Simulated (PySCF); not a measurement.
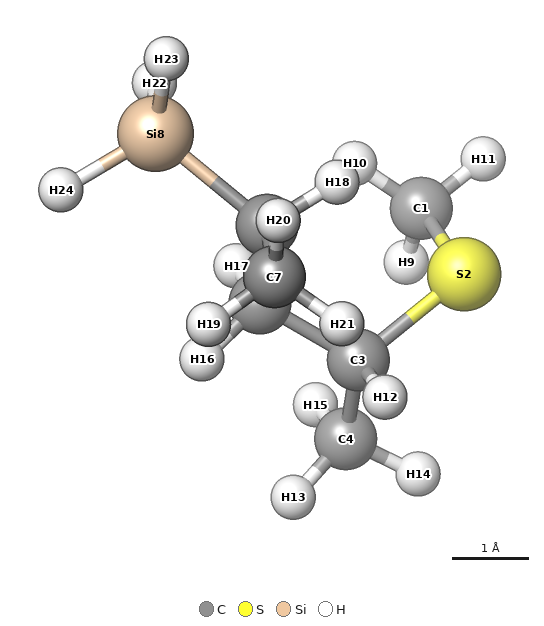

*The structure as given in the input (ball-and-stick view, seen at an oblique angle; atoms are numbered from 1 in the order of the input).*

## NMR shielding calculation, with input and output: C$_{6}$H$_{16}$SSi

C$_{6}$H$_{16}$SSi, computed with GIAO CAM-B3LYP/6-31G* NMR shielding, non-relativistic, gas phase (PySCF 2.14.0).

The geometry comes from this level: GFN2-xTB. Figures and captions count atoms from 1; the log counts them from 0 in places.

**Input file**
```
{"job": {"xc": "CAM-B3LYP", "basis": "6-31G*", "kind": "nmr", "pop": false}, "charge": 0, "multiplicity": 1}
C      2.599486     1.048816     0.363559
S      1.719447    -0.148580     1.406199
C      0.771484    -1.143352     0.185686
C      1.706355    -1.932489    -0.718401
C     -0.216970    -0.296326    -0.612467
C     -1.218784     0.481684     0.244471
C     -2.257804    -0.447098     0.869580
Si    -2.058066     1.860607    -0.774143
H      3.233056     0.529615    -0.348858
H      1.889980     1.696738    -0.142776
H      3.213257     1.634401     1.040359
H      0.232769    -1.836374     0.836387
H      1.137171    -2.658187    -1.296706
H      2.447502    -2.465017    -0.126379
H      2.221307    -1.274337    -1.415893
H     -0.761675    -0.964205    -1.285990
H      0.350841     0.395158    -1.241144
H     -0.659082     0.947180     1.064071
H     -2.809416    -0.982113     0.098010
H     -2.970383     0.123325     1.461420
H     -1.792463    -1.179366     1.527265
H     -1.024576     2.756801    -1.301948
H     -2.975748     2.607661     0.084416
H     -2.789423     1.265222    -1.894618
```

The first line tells a small driver script what to run in PySCF; the rest is the geometry in Å.

Hardware: 1 CPU thread, shared host.

Launched with:
```bash
OMP_NUM_THREADS=1 python <driver script> task.json out
```

**Log**
```
coarse grid: 19688 points
cycle   1  E = -925.8083908784  dE =  6.858e-01  |g| = 3.617e-01  |ddm| = 4.104e+00
cycle   2  E = -925.8310512496  dE = -2.266e-02  |g| = 2.679e-01  |ddm| = 7.158e-01
cycle   3  E = -925.8498324444  dE = -1.878e-02  |g| = 4.062e-02  |ddm| = 2.970e-01
cycle   4  E = -925.8502421890  dE = -4.097e-04  |g| = 1.679e-02  |ddm| = 6.306e-02
cycle   5  E = -925.8503197885  dE = -7.760e-05  |g| = 3.373e-03  |ddm| = 2.296e-02
cycle   6  E = -925.8503228737  dE = -3.085e-06  |g| = 6.451e-04  |ddm| = 4.503e-03
final grid: 176872 points
cycle   7  E = -925.7619485235  dE = -2.746e-05  |g| = 5.031e-03  |ddm| = 1.761e-02
cycle   8  E = -925.7619499657  dE = -1.442e-06  |g| = 4.679e-03  |ddm| = 9.177e-03
cycle   9  E = -925.7619555398  dE = -5.574e-06  |g| = 2.934e-04  |ddm| = 4.194e-03
cycle  10  E = -925.7619555615  dE = -2.168e-08  |g| = 1.531e-04  |ddm| = 5.641e-04
cycle  11  E = -925.7619555678  dE = -6.270e-09  |g| = 3.587e-05  |ddm| = 2.095e-04
cycle  12  E = -925.7619555682  dE = -3.663e-10  |g| = 8.509e-06  |ddm| = 5.741e-05
```

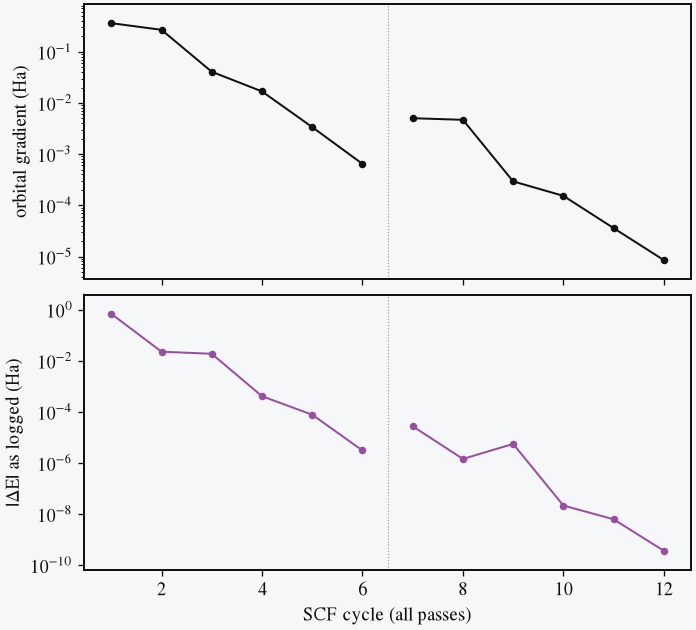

*Convergence of the self-consistent field: orbital gradient and size of the energy change against the SCF cycle. The dotted line marks the change from a coarse to the final integration grid.*

The first 6 cycles use a coarse grid, the final grid takes over at cycle 7, and the field converges after 12 cycles in all.

```
converged SCF energy = -925.7619555682

GIAO shielding tensors (ppm)
atom      isotropic    diamagn.    paramagn.     s11        s22        s33       span
  0 C      186.518     252.005     -65.487    179.067    183.846    196.642     17.575
  1 S      565.464    1056.645    -491.181    448.094    500.390    747.907    299.813
  2 C      156.100     245.087     -88.987    133.237    160.046    175.017     41.780
  3 C      173.008     248.277     -75.269    146.826    174.908    197.290     50.465
  4 C      158.788     247.023     -88.235    140.304    152.827    183.233     42.929
  5 C      181.355     244.197     -62.842    173.356    179.771    190.938     17.583
  6 C      178.577     246.951     -68.374    163.390    177.514    194.827     31.436
  7 Si     446.265     882.562    -436.297    408.513    426.542    503.739     95.226
  8 H       30.521      31.163      -0.643     24.801     29.353     37.408     12.606
  9 H       30.581      32.964      -2.382     23.990     31.197     36.557     12.567
 10 H       31.035      30.229       0.806     26.081     27.516     39.507     13.426
 11 H       29.617      32.482      -2.865     25.278     28.714     34.858      9.580
 12 H       31.220      30.750       0.470     26.217     29.377     38.066     11.849
 13 H       30.819      30.132       0.687     25.779     28.986     37.691     11.912
 14 H       31.023      31.911      -0.888     27.327     30.242     35.500      8.173
 15 H       31.059      33.998      -2.939     26.016     32.084     35.078      9.062
 16 H       30.733      35.027      -4.294     26.282     32.363     33.555      7.273
 17 H       30.294      31.423      -1.129     25.421     30.090     35.371      9.950
 18 H       31.810      31.153       0.657     28.305     29.218     37.908      9.603
 19 H       31.298      30.125       1.173     26.405     29.064     38.426     12.021
 20 H       31.018      31.395      -0.377     25.318     31.304     36.432     11.115
 21 H       28.546      30.983      -2.438     24.522     27.628     33.486      8.964
 22 H       28.476      30.024      -1.548     24.904     26.286     34.237      9.334
 23 H       28.640      30.565      -1.925     25.455     26.833     33.631      8.177
```

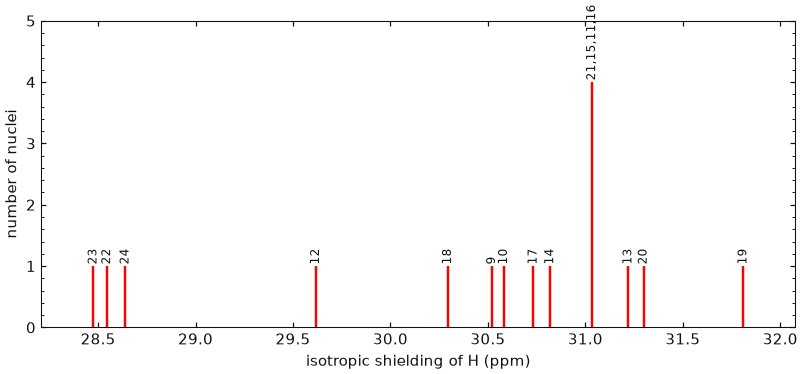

*Isotropic shieldings of the hydrogen nuclei in this fixed geometry, labelled by atom number; shielding grows to the right, so chemical shift grows to the left.*

The least shielded is H23 (28.5 ppm), the most shielded H19 (31.8 ppm).

**Results in brief**

```tsv
quantity	value
outcome	converged
total energy	−925.761956 hartree
HOMO	−7.44 eV
LUMO	2.22 eV
dipole moment	1.33 D
isotropic shielding, C	156.1 to 186.5 ppm
isotropic shielding, S	565.5 ppm
isotropic shielding, Si	446.3 ppm
isotropic shielding, H	28.5 to 31.8 ppm
wall time	35 s
peak memory	0.89 GiB
```

Hardware used: one thread of Intel Xeon at 2.6 GHz. The machine was shared with other jobs.
